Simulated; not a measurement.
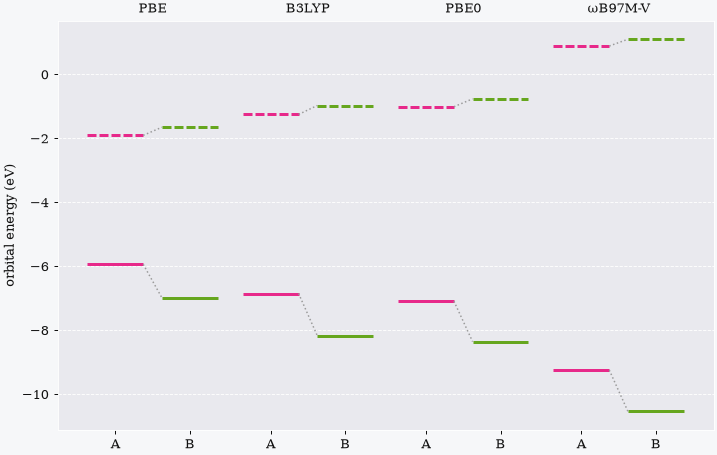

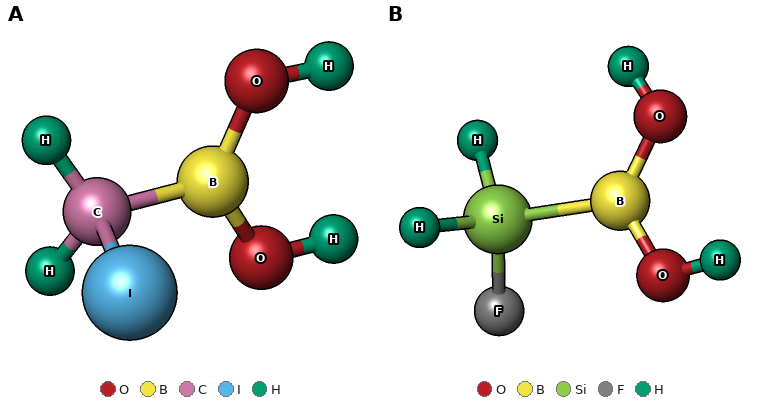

One change: A, CH₄BIO₂ (SMILES OB(O)CI), becomes B, BSiH₄O₂F (SMILES OB(O)[SiH2]F). CH₂I (bound through C) on B is replaced by SiH₂F (bound through Si). HOMO (solid) and LUMO (dashed) computed in def2-TZVPP at PBE0-D4/def2-TZVP geometries, both minima by their frequencies, gas phase. Empty levels above zero depend strongly on the basis.

What does the change do to HOMO and LUMO?

Answer. PBE: the HOMO falls by 1.05 eV, the LUMO rises by 0.25 eV, and the separation goes from 4.03 to 5.33 eV. B3LYP: the HOMO falls by 1.31 eV, the LUMO rises by 0.28 eV, and the separation goes from 5.60 to 7.19 eV. PBE0: the HOMO falls by 1.26 eV, the LUMO rises by 0.25 eV, and the separation goes from 6.08 to 7.59 eV. ωB97M-V: the HOMO falls by 1.29 eV, the LUMO rises by 0.21 eV, and the separation goes from 10.13 to 11.64 eV.

Do the functionals agree on the effect?

Answer. They agree on the direction for both levels; the HOMO shift lies between −1.31 and −1.05 eV and the LUMO shift between 0.21 and 0.28 eV, while the separations themselves differ by up to 6.3 eV between functionals.

Caveats: core potentials past krypton; spin-orbit coupling is left out, and with I it can shift these values; one conformer of each flexible molecule.
